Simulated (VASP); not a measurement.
# 1T-SnS2 monolayer under biaxial strain

Aim: strain 1T-SnS2 monolayer in both directions of its plane and follow energy, thickness and gap.

Calculated with VASP 6.6.1; PBE with D3(BJ); plane waves and PAW (Sn, S), in the first sound run; inputs show where later runs differ.

### 1. The starting structure

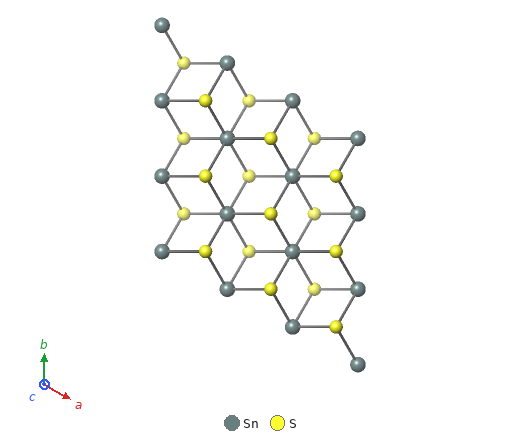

The cell as given, from above (tin teal, sulfur yellow). 3×3×1 cells are drawn. Some periodic images of atoms are drawn too.

The cell holds 3 atoms: 1 Sn and 2 S. Its edges and angles: a = 3.700 Å, b = 3.700 Å, c = 22.000 Å, α = 90.0°, β = 90.0°, γ = 120.0°. Vacuum lies along c.

Coordinates:

```cif
data_structure
_symmetry_space_group_name_H-M 'P 1'
_symmetry_Int_Tables_number 1
_cell_length_a 3.7000
_cell_length_b 3.7000
_cell_length_c 22.0000
_cell_angle_alpha 90.000
_cell_angle_beta 90.000
_cell_angle_gamma 120.000
_cell_volume 260.83
loop_
_atom_site_label
_atom_site_type_symbol
_atom_site_fract_x
_atom_site_fract_y
_atom_site_fract_z
_atom_site_occupancy
Sn1 Sn 0.00000 0.00000 0.50000 1
S2 S 0.33333 0.66667 0.43182 1
S3 S 0.66667 0.33333 0.56818 1
```

### 2. Relaxing the monolayer

The sheet's cell relaxes in its plane with the atoms, while the vacuum is kept.

INCAR

```
SYSTEM = SnS2
PREC = Normal
ENCUT = 350
EDIFF = 1E-06
NELM = 120
ISMEAR = 0
SIGMA = 0.03
LREAL = .FALSE.
ALGO = Normal
GGA = PE
IVDW = 12
NBANDS = 14
LORBIT = 11
LWAVE = .FALSE.
LCHARG = .FALSE.
KPAR = 4
IBRION = 2
NSW = 50
ISIF = 3
EDIFFG = -0.015
POTIM = 0.4
IDIPOL = 3
LDIPOL = .TRUE.
DIPOL = 0.5 0.5 0.5
LATTICE_CONSTRAINTS = .TRUE. .TRUE. .FALSE.
```

POSCAR

```
SnS2
1.0
    3.7000000000      0.0000000000      0.0000000000
   -1.8500000000      3.2042939940      0.0000000000
    0.0000000000      0.0000000000     22.0000000000
Sn S
1 2
Direct
    0.0000000000      0.0000000000      0.5000000000
    0.3333333333      0.6666666667      0.4318181818
    0.6666666667      0.3333333333      0.5681818182
```

KPOINTS

```
Automatic mesh
0
Gamma
9 9 1
0 0 0
```

Potentials, in the order of the species: Sn and S (PBE family, release 64).

Command:

```bash
> mpirun -np 4 vasp_std
```

The program printed:

```text
[banner, memory and clock lines left out]
running    4 mpi-ranks, on    1 nodes
 distrk:  each k-point on    1 cores,    4 groups
 distr:  one band on    1 cores,    1 groups

 POSCAR found type information on POSCAR SnS
 POSCAR found :  2 types and       3 ions
 LDA part: xc-table for (Slater+PW92), standard interpolation
 POSCAR, INCAR and KPOINTS ok, starting setup
 FFT: planning ... GRIDC
 FFT: planning ... GRID_SOFT
 FFT: planning ... GRID
 WAVECAR not read
 entering main loop
       N       E                     dE             d eps       ncg     rms          rms(c)
DAV:   1     0.103220079518E+03    0.10322E+03   -0.39774E+03   336   0.580E+02
DAV:   2     0.396022045501E-01   -0.10318E+03   -0.96243E+02   552   0.135E+02
DAV:   3    -0.134311903028E+02   -0.13471E+02   -0.13206E+02   432   0.575E+01
DAV:   4    -0.137961251927E+02   -0.36493E+00   -0.36378E+00   432   0.120E+01
DAV:   5    -0.138055075630E+02   -0.93824E-02   -0.93815E-02   458   0.199E+00    0.788E+00
DAV:   6    -0.132983243486E+02    0.50718E+00   -0.64196E-01   432   0.459E+00    0.542E+00
DAV:   7    -0.132509839109E+02    0.47340E-01   -0.36852E-01   396   0.315E+00    0.991E-01
DAV:   8    -0.132391317355E+02    0.11852E-01   -0.38802E-02   438   0.122E+00    0.581E-01
DAV:   9    -0.132394093569E+02   -0.27762E-03   -0.41565E-03   420   0.421E-01    0.178E-01
DAV:  10    -0.132393494257E+02    0.59931E-04   -0.29926E-04   432   0.118E-01    0.109E-01
DAV:  11    -0.132394181282E+02   -0.68702E-04   -0.95716E-05   420   0.661E-02    0.231E-02
DAV:  12    -0.132394329120E+02   -0.14784E-04   -0.37928E-06   432   0.134E-02    0.135E-02
DAV:  13    -0.132394727041E+02   -0.39792E-04   -0.51894E-06   408   0.144E-02    0.980E-03
DAV:  14    -0.132394787301E+02   -0.60260E-05   -0.66780E-07   354   0.557E-03    0.513E-03
DAV:  15    -0.132395062409E+02   -0.27511E-04   -0.28210E-06   408   0.761E-03    0.108E-02
DAV:  16    -0.132395330847E+02   -0.26844E-04   -0.22584E-06   414   0.574E-03    0.570E-03
DAV:  17    -0.132395348236E+02   -0.17389E-05   -0.22898E-07   372   0.270E-03    0.226E-03
DAV:  18    -0.132395387786E+02   -0.39550E-05   -0.10747E-07   294   0.192E-03    0.591E-04
DAV:  19    -0.132395396370E+02   -0.85846E-06   -0.23762E-08   354   0.778E-04
   1 F= -.13919164E+02 E0= -.13919164E+02  d E =-.139192E+02
 curvature:   0.00 expect dE= 0.000E+00 dE for cont linesearch  0.000E+00
 trial: gam= 0.00000 g(F)=  0.735E-02 g(S)=  0.310E-01 ort = 0.000E+00 (trialstep = 0.100E+01)
 search vector abs. value=  0.383E-01
 bond charge predicted
       N       E                     dE             d eps       ncg     rms          rms(c)
DAV:   1    -0.132678722110E+02   -0.28333E-01   -0.14403E+00   336   0.714E+00    0.132E+00
DAV:   2    -0.132400249062E+02    0.27847E-01   -0.90917E-02   438   0.213E+00    0.706E-01
DAV:   3    -0.132339536668E+02    0.60712E-02   -0.20523E-02   420   0.751E-01    0.204E-01
DAV:   4    -0.132331676540E+02    0.78601E-03   -0.90289E-04   390   0.209E-01    0.111E-01
DAV:   5    -0.132329487774E+02    0.21888E-03   -0.49418E-04   432   0.131E-01    0.761E-02
DAV:   6    -0.132329556916E+02   -0.69142E-05   -0.40568E-05   474   0.385E-02    0.310E-02
DAV:   7    -0.132329567329E+02   -0.10413E-05   -0.99372E-06   450   0.203E-02    0.689E-03
DAV:   8    -0.132329593547E+02   -0.26218E-05   -0.52863E-07   342   0.498E-03    0.356E-03
DAV:   9    -0.132329657511E+02   -0.63965E-05   -0.58115E-07   336   0.403E-03    0.123E-03
DAV:  10    -0.132329723996E+02   -0.66485E-05   -0.51621E-07   340   0.337E-03    0.133E-03
DAV:  11    -0.132329791010E+02   -0.67014E-05   -0.33732E-07   336   0.242E-03    0.855E-04
DAV:  12    -0.132329814680E+02   -0.23670E-05   -0.90392E-08   348   0.130E-03    0.263E-04
DAV:  13    -0.132329830910E+02   -0.16231E-05   -0.41965E-08   306   0.852E-04    0.145E-04
DAV:  14    -0.132329838365E+02   -0.74544E-06   -0.23216E-08   330   0.554E-04
   2 F= -.13935597E+02 E0= -.13935597E+02  d E =-.164326E-01
[...]
3 F= -.13936056E+02 E0= -.13936056E+02  d E =-.168915E-01
[...]
4 F= -.13936049E+02 E0= -.13936049E+02  d E =-.168849E-01
[...]
5 F= -.13936181E+02 E0= -.13936181E+02  d E =-.132401E-03
 trial-energy change:   -0.000132  1 .order   -0.000134   -0.000157   -0.000111
 step:   3.3162(harm=  3.3162)  dis= 0.00540  next Energy=   -13.936318 (dE=-0.269E-03)
 bond charge predicted
       N       E                     dE             d eps       ncg     rms          rms(c)
DAV:   1    -0.132385049337E+02   -0.97842E-03   -0.31625E-02   348   0.966E-01    0.118E-01
DAV:   2    -0.132384700644E+02    0.34869E-04   -0.16662E-03   432   0.264E-01    0.557E-02
DAV:   3    -0.132384473594E+02    0.22705E-04   -0.59860E-05   438   0.521E-02    0.412E-02
DAV:   4    -0.132384321667E+02    0.15193E-04   -0.18432E-05   444   0.256E-02    0.153E-02
DAV:   5    -0.132384289964E+02    0.31703E-05   -0.66791E-06   414   0.152E-02    0.832E-03
DAV:   6    -0.132384283685E+02    0.62790E-06   -0.31626E-07   348   0.442E-03
   6 F= -.13936313E+02 E0= -.13936313E+02  d E =-.263716E-03
 curvature:  -1.64 expect dE=-0.136E-04 dE for cont linesearch -0.139E-07
 trial: gam= 0.01633 g(F)=  0.993E-06 g(S)=  0.733E-05 ort =-0.116E-05 (trialstep = 0.144E+01)
 search vector abs. value=  0.832E-05
 reached required accuracy - stopping structural energy minimisation
```

Wall time 25 s (4 MPI ranks of Intel Xeon Platinum 8559C (Emerald Rapids), shared host); peak memory 0.78 GiB.

The logs omit lines about the potential files and the build; timing stands in the text.

From OUTCAR (step 2):

```text
ion  position               nearest neighbor table
   1  0.000  0.000  0.500-   2 2.61   3 2.61   2 2.61   3 2.61   3 2.61   2 2.61
   2  0.333  0.667  0.432-   1 2.61   1 2.61   1 2.61
   3  0.667  0.333  0.568-   1 2.61   1 2.61   1 2.61

  LATTYP: Found a hexagonal cell.
 ALAT       =     3.7000000000
 C/A-ratio  =     5.9459459459

 Subroutine GETGRP returns: Found 12 space group operations
 (whereof 12 operations were pure point group operations)

The static configuration has the point symmetry D_3d.

 Found     12 irreducible k-points:

   k-points           NKPTS =     12   k-points in BZ     NKDIM =     12   number of bands    NBANDS=     14

   dimension x,y,z NGX =    18 NGY =   18 NGZ =  108
   dimension x,y,z NGXF=    36 NGYF=   36 NGZF=  216

   ENCUT  =  350.0 eV  25.72 Ry    5.07 a.u.   5.64  5.64 33.56*2*pi/ulx,y,z

   NELECT =      16.0000    total number of electrons

 k-points in reciprocal lattice and weights: Automatic mesh
   0.00000000  0.00000000  0.00000000       0.012
   0.11111111 -0.00000000  0.00000000       0.074
   0.22222222 -0.00000000  0.00000000       0.074
   0.33333333 -0.00000000  0.00000000       0.074
   0.44444444 -0.00000000  0.00000000       0.074
   0.11111111  0.11111111  0.00000000       0.074
   0.22222222  0.11111111  0.00000000       0.148
   0.33333333  0.11111111  0.00000000       0.148
   0.44444444  0.11111111  0.00000000       0.074
   0.22222222  0.22222222  0.00000000       0.074
   0.33333333  0.22222222  0.00000000       0.148
   0.33333333  0.33333333  0.00000000       0.025

 Edisp (eV)   -0.69866

 dipolmoment           0.000000      0.000000      0.000000 electrons x Angstroem

 average (electrostatic) potential at core
       1 -52.7042       2 -94.3016       3 -94.3016

 E-fermi :  -3.8477

 k-point     1 :       0.0000    0.0000    0.0000
  band No.  band energies     occupation
    ...
      4      -4.9148      2.00000
      5      -4.4985      2.00000
      6      -4.4985      2.00000
      7      -4.1261      2.00000
      8      -4.1261      2.00000
      9      -1.5718      0.00000
     10      -0.1571      0.00000
     11       1.4521      0.00000
     12       1.4521      0.00000
     13       2.3433      0.00000
    ...

 k-point     2 :       0.1111   -0.0000    0.0000
  band No.  band energies     occupation
    ...
      4      -5.4188      2.00000
      5      -4.8584      2.00000
      6      -4.8490      2.00000
      7      -4.6329      2.00000
      8      -4.0396      2.00000
      9      -1.1457      0.00000
     10       0.4427      0.00000
     11       1.3011      0.00000
     12       1.7435      0.00000
     13       2.4959      0.00000
    ...

 k-point     3 :       0.2222   -0.0000    0.0000
  band No.  band energies     occupation
    ...
      4      -6.7763      2.00000
      5      -5.5596      2.00000
      6      -5.4396      2.00000
      7      -4.7044      2.00000
      8      -4.0789      2.00000
      9      -1.2655      0.00000
     10       0.8498      0.00000
     11       2.0644      0.00000
     12       2.3007      0.00000
     13       2.8196      0.00000
    ...

 Edisp (eV)   -0.69788

  Total      -0.01687    -0.01687    -0.02105     0.00000     0.00000     0.00000
  in kB      -0.10589    -0.10589    -0.13210     0.00000     0.00000     0.00000
  external pressure =       -0.11 kB  Pullay stress =        0.00 kB

  energy-cutoff  :      350.00
  volume of cell :      255.29
      direct lattice vectors                 reciprocal lattice vectors
     3.660517248 -0.000000000  0.000000000     0.273185436  0.157723685  0.000000000
    -1.830258624  3.170100928  0.000000000     0.000000000  0.315447370  0.000000000
     0.000000000  0.000000000 22.000000000     0.000000000  0.000000000  0.045454545

 POSITION                                       TOTAL-FORCE (eV/Angst)
 -----------------------------------------------------------------------------------
      0.00000      0.00000     11.00000         0.000000      0.000000      0.000000
     -0.00000      2.11340      9.51546        -0.000000     -0.000000      0.003587
      1.83026      1.05670     12.48454         0.000000      0.000000     -0.003587
 -----------------------------------------------------------------------------------
    total drift:                                0.000000     -0.000000      0.000000

  FREE ENERGIE OF THE ION-ELECTRON SYSTEM (eV)
  ---------------------------------------------------
  free  energy   TOTEN  =       -13.9363126161 eV

  energy  without entropy=      -13.9363126161  energy(sigma->0) =      -13.93631262

 reached required accuracy - stopping structural energy minimisation

 vacuum level on the upper side and lower side of the slab         2.604         2.604

 total charge
# of ion       s       p       d       tot
------------------------------------------
    1        1.229   1.549   0.391   3.168
    2        1.365   2.334   0.000   3.698
    3        1.365   2.334   0.000   3.698
--------------------------------------------------
tot          3.958   6.216   0.391  10.565

[... 3 further parts left out ...]
```

The gap is read on the k-mesh alone, so it is an upper bound where the band edges lie off the mesh. The data set Sn keeps the semicore shell frozen, which is cheaper and a little less accurate. The run keeps the 12 symmetry operations of its start, so it cannot find a distortion of lower symmetry.

Relaxation path:

```csv
step,energy less that of the first step (eV),largest force (eV/Å),pressure (GPa),volume (Å³)
1,0.0000,0.3086,-0.64,260.83
2,-0.0164,0.0064,0.10,253.52
3,-0.0169,0.0401,-0.01,254.52
4,-0.0169,0.0459,-0.02,254.65
5,-0.0170,0.0339,-0.02,254.84
6,-0.0171,0.0036,-0.01,255.29
```

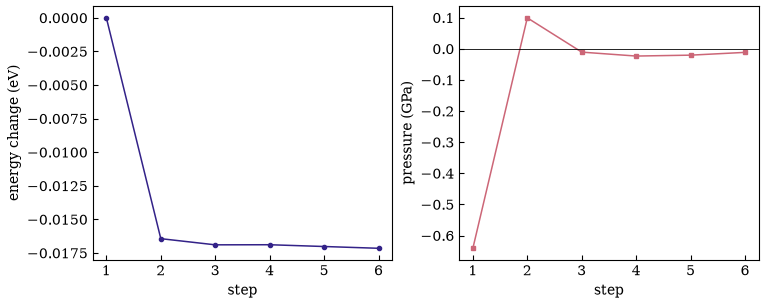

Energy and pressure along the relaxation.

| cell as run | before | after | change |
| --- | --- | --- | --- |
| a (Å) | 3.700 | 3.661 | -1.1 % |
| b (Å) | 3.700 | 3.661 | -1.1 % |

The atoms that moved most (Å, along periodic axes as changes of fractional coordinates times the final cell, across vacuum about the mean position):

| atom | dx | dy | dz | length |
| --- | --- | --- | --- | --- |
| S2 | 0.000 | 0.000 | 0.015 | 0.015 |
| S3 | 0.000 | 0.000 | -0.015 | 0.015 |

Final coordinates:

```xyz
3
Lattice="3.6605 0.0000 0.0000 -1.8303 3.1701 0.0000 0.0000 0.0000 22.0000" Properties=species:S:1:pos:R:3
Sn    0.0000    0.0000   11.0000
S     0.0000    2.1134    9.5155
S     1.8303    1.0567   12.4845
```

Numbers from this step:

```yaml
electronic_cycles: 54
electrons: 16
free_energy_toten: -13.94 eV
fermi_energy: -3.848 eV
metallic: no
dipole_moment: 0, 0, 0 e·Å
gap_on_the_k_mesh: 1.641 eV
least_direct_gap_on_the_k_mesh: 1.891 eV
```

The run ended after 6 ionic steps, 0.017 eV below its first step, once forces and stress met EDIFFG = -0.015.

### 3. A second relaxation

The plane waves were chosen for the start cell, so the relaxation is repeated from its end.

Changes to INCAR since step 2:

```diff
@@ -17,3 +17,3 @@
 IBRION = 2
-NSW = 50
+NSW = 30
 ISIF = 3
```

POSCAR

```
SnS2
1.0
    3.6605172478      0.0000000000      0.0000000000
   -1.8302586239      3.1701009276      0.0000000000
    0.0000000000      0.0000000000     22.0000000000
Sn S
1 2
Direct
    0.0000000000      0.0000000000      0.5000000000
    0.3333333333      0.6666666667      0.4325208170
    0.6666666667      0.3333333333      0.5674791830
```

KPOINTS is that of step 2.

Command:

```bash
> mpirun -np 4 vasp_std
```

The program printed:

```text
[... set-up lines as in an earlier step ...]
 entering main loop
       N       E                     dE             d eps       ncg     rms          rms(c)
DAV:   1     0.105204572572E+03    0.10520E+03   -0.39485E+03   336   0.583E+02
DAV:   2    -0.130680988823E+01   -0.10651E+03   -0.10045E+03   598   0.132E+02
DAV:   3    -0.135070802660E+02   -0.12200E+02   -0.12025E+02   444   0.559E+01
DAV:   4    -0.138071710510E+02   -0.30009E+00   -0.29962E+00   426   0.109E+01
DAV:   5    -0.138150559850E+02   -0.78849E-02   -0.78825E-02   460   0.179E+00    0.826E+00
DAV:   6    -0.133055978976E+02    0.50946E+00   -0.64299E-01   414   0.455E+00    0.566E+00
DAV:   7    -0.132517301862E+02    0.53868E-01   -0.40086E-01   408   0.330E+00    0.998E-01
DAV:   8    -0.132378766039E+02    0.13854E-01   -0.46580E-02   426   0.132E+00    0.625E-01
DAV:   9    -0.132381527003E+02   -0.27610E-03   -0.44339E-03   420   0.433E-01    0.178E-01
DAV:  10    -0.132380823885E+02    0.70312E-04   -0.34055E-04   420   0.126E-01    0.126E-01
DAV:  11    -0.132381523007E+02   -0.69912E-04   -0.10172E-04   432   0.674E-02    0.286E-02
DAV:  12    -0.132381697647E+02   -0.17464E-04   -0.44192E-06   432   0.141E-02    0.118E-02
DAV:  13    -0.132382183690E+02   -0.48604E-04   -0.62193E-06   396   0.156E-02    0.109E-02
DAV:  14    -0.132382271450E+02   -0.87760E-05   -0.89730E-07   362   0.635E-03    0.636E-03
DAV:  15    -0.132382583116E+02   -0.31167E-04   -0.37070E-06   402   0.872E-03    0.126E-02
DAV:  16    -0.132382893814E+02   -0.31070E-04   -0.30383E-06   414   0.672E-03    0.646E-03
DAV:  17    -0.132382912713E+02   -0.18899E-05   -0.30859E-07   372   0.312E-03    0.215E-03
DAV:  18    -0.132382962474E+02   -0.49761E-05   -0.11908E-07   306   0.208E-03    0.649E-04
DAV:  19    -0.132382974187E+02   -0.11713E-05   -0.26964E-08   354   0.811E-04    0.422E-04
DAV:  20    -0.132382984135E+02   -0.99488E-06   -0.23973E-08   270   0.646E-04
   1 F= -.13936183E+02 E0= -.13936183E+02  d E =-.139362E+02
 curvature:   0.00 expect dE= 0.000E+00 dE for cont linesearch  0.000E+00
 trial: gam= 0.00000 g(F)=  0.115E-05 g(S)=  0.916E-05 ort = 0.000E+00 (trialstep = 0.100E+01)
 search vector abs. value=  0.103E-04
 reached required accuracy - stopping structural energy minimisation
```

It took 7.4 s on 4 MPI ranks; peak memory 0.77 GiB.

From OUTCAR (step 3):

```text
  LATTYP: Found a hexagonal cell.
 ALAT       =     3.6605172478
 C/A-ratio  =     6.0100795900

The static configuration has the point symmetry D_3d.

 Found     12 irreducible k-points:

   ENCUT  =  350.0 eV  25.72 Ry    5.07 a.u.   5.58  5.58 33.56*2*pi/ulx,y,z

   NELECT =      16.0000    total number of electrons

 E-fermi :  -3.8525

 k-point     1 :       0.0000    0.0000    0.0000
  band No.  band energies     occupation
    ...
      4      -4.9164      2.00000
      5      -4.5003      2.00000
      6      -4.5003      2.00000
      7      -4.1279      2.00000
      8      -4.1279      2.00000
      9      -1.5734      0.00000
     10      -0.1588      0.00000
     11       1.4505      0.00000
     12       1.4505      0.00000
     13       2.3233      0.00000
    ...

 k-point     2 :       0.1111    0.0000    0.0000
  band No.  band energies     occupation
    ...
      4      -5.4205      2.00000
      5      -4.8602      2.00000
      6      -4.8507      2.00000
      7      -4.6347      2.00000
      8      -4.0414      2.00000
      9      -1.1474      0.00000
     10       0.4410      0.00000
     11       1.2989      0.00000
     12       1.7419      0.00000
     13       2.4772      0.00000
    ...

 Edisp (eV)   -0.69788

  Total      -0.01887    -0.01887    -0.01897    -0.00000     0.00000     0.00000
  in kB      -0.11840    -0.11840    -0.11903    -0.00000     0.00000     0.00000
  external pressure =       -0.12 kB  Pullay stress =        0.00 kB

  energy-cutoff  :      350.00
  volume of cell :      255.29
      direct lattice vectors                 reciprocal lattice vectors
     3.660517248  0.000000000  0.000000000     0.273185436  0.157723685  0.000000000
    -1.830258624  3.170100928  0.000000000     0.000000000  0.315447370  0.000000000
     0.000000000  0.000000000 22.000000000     0.000000000  0.000000000  0.045454545

 POSITION                                       TOTAL-FORCE (eV/Angst)
 -----------------------------------------------------------------------------------
      0.00000      0.00000     11.00000         0.000000      0.000000      0.000000
     -0.00000      2.11340      9.51546        -0.000000      0.000000      0.003853
      1.83026      1.05670     12.48454         0.000000      0.000000     -0.003853
 -----------------------------------------------------------------------------------
    total drift:                                0.000000     -0.000000      0.000000

  FREE ENERGIE OF THE ION-ELECTRON SYSTEM (eV)
  ---------------------------------------------------
  free  energy   TOTEN  =       -13.9361826611 eV

  energy  without entropy=      -13.9361826611  energy(sigma->0) =      -13.93618266

 vacuum level on the upper side and lower side of the slab         2.638         2.638

 total charge
# of ion       s       p       d       tot
------------------------------------------
    1        1.229   1.549   0.391   3.168
    2        1.365   2.334   0.000   3.699
    3        1.365   2.334   0.000   3.699
--------------------------------------------------
tot          3.958   6.217   0.391  10.565

[... 5 parts as in an earlier step ...]

[... 7 further parts left out ...]
```

CONTCAR:

```
SnS2
   1.00000000000000
     3.6605172478000001    0.0000000000000000    0.0000000000000000
    -1.8302586239000000    3.1701009276000001    0.0000000000000000
     0.0000000000000000    0.0000000000000000   22.0000000000000000
  Sn              S
     1     2
Direct
     0.0000000000000000    0.0000000000000000    0.5000000000000000
     0.3333333332999970    0.6666666667000030    0.4325208169999968
     0.6666666667000030    0.3333333332999970    0.5674791830000032
```

Little changed from the start: no atom moved by 0.005 Å and no cell edge by 0.1 %.

This step gave:

```yaml
electronic_cycles: 20
fermi_energy: -3.853 eV
```

The start already met the threshold, so nothing moved.

[end of part 1 of 7]

[Lines on the potential files, build, host, timing and source positions are cut from VASP's logs without a mark.]

[Logs are printed without paths, hosts, clocks, repeated set-up lines and the standing remarks that a program may print on its own settings, such as how far it seeks lower states.]

[Hosts, paths, dates, database ids (printed as entryN), source tags and the programs' standing remarks are cut or masked in the printed files.]

[Runs that stopped without an error message from VASP are left out.]

[In band tables of VASP the shares of atoms and orbitals are scaled to a sum of 1 inside the atoms' spheres.]
